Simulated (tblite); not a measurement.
**Polarizability calculation of SiClOF2**

System: SiClOF2, multiplicity 2.
Method: IPEA1-xTB, R-SCC, GBSA solvent dmso (tblite 0.8.0).

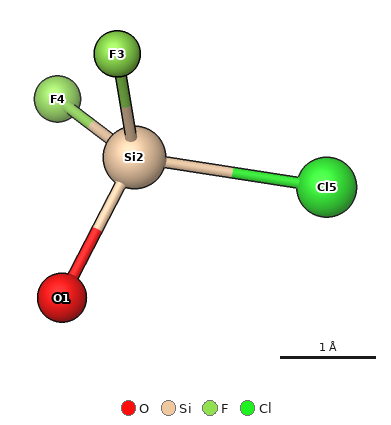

*The input geometry (ball-and-stick view, seen at a tilt; atoms are numbered from 1 in the order of the input).*

### The input (calc.py)
```python
import json
import numpy as np
from tblite.interface import Calculator
from tblite.library import ffi
from rdkit import Chem
from rdkit.Chem import AllChem

m = Chem.AddHs(Chem.MolFromSmiles('[O][Si](F)(F)Cl'))
AllChem.EmbedMolecule(m, randomSeed=1480)
symbols = [a.GetSymbol() for a in m.GetAtoms()]
numbers = np.array([a.GetAtomicNum() for a in m.GetAtoms()])
positions = m.GetConformer().GetPositions() / 0.529177210903

def dipole(field):
    xtb = Calculator("IPEA1-xTB", numbers, positions, charge=0, uhf=1)
    xtb.set("verbosity", 0)
    xtb.set("guess", 0)  # sad
    xtb.set("max-iter", 500)
    xtb.set("accuracy", 30)
    xtb.add("gbsa-solvation", "dmso")
    xtb.add("electric-field", ffi.new("double[3]", list(field)))
    return xtb.singlepoint()

F = 0.0005  # field step, atomic units
wfn = dipole([0.0, 0.0, 0.0])
alpha = np.array([(dipole(F * v).get('dipole') - dipole(-F * v).get('dipole')) / (2 * F) for v in np.eye(3)])
print(f"E = {wfn.get('energy'):.8f} Eh")
print("polarizability tensor (bohr^3)")
for row in alpha:
    print("".join(f"{v:12.4f}" for v in row))
w = np.linalg.eigvalsh((alpha + alpha.T) / 2)
print("principal values", np.round(w, 3), " isotropic %.3f" % w.mean())
out = {k: np.asarray(wfn.get(k)).tolist() for k in ("energy", "gradient", "charges", "dipole", "orbital-energies", "orbital-occupations")}
out.update(symbols=symbols, positions=(positions * 0.529177210903).tolist(), alpha=alpha.tolist())
json.dump(out, open("results.json", "w"))
```

Run on 1 thread of Arm Neoverse V1, 24 GiB of memory available, shared host.

Launch command:
```bash
python calc.py
```

### The program's output
```
E = -21.91623432 Eh
polarizability tensor (bohr^3)
    105.1891    -11.3816     11.2653
    -10.9725     54.8079     -1.2021
     10.4855     -1.7018     54.8828
principal values [ 51.742  53.398 109.74 ]  isotropic 71.627
```

### Results in brief

- outcome: converged
- total energy: −21.916234 hartree
- basis functions: 33
- largest force: 5.836 eV/Å
- dipole moment: 4.05 D
- peak memory: 0.11 GiB

Settings chosen away from the usual ones: accuracy; guess; max_iter; solvent; solvent_model. These settings are looser than, or depart from, a standard set-up, so the numbers are not reference values for this system.

Run time: the tblite run behind this (5 atoms in its input) took 0.26 s of wall time on one thread of Arm Neoverse V1. The machine was shared with other jobs.
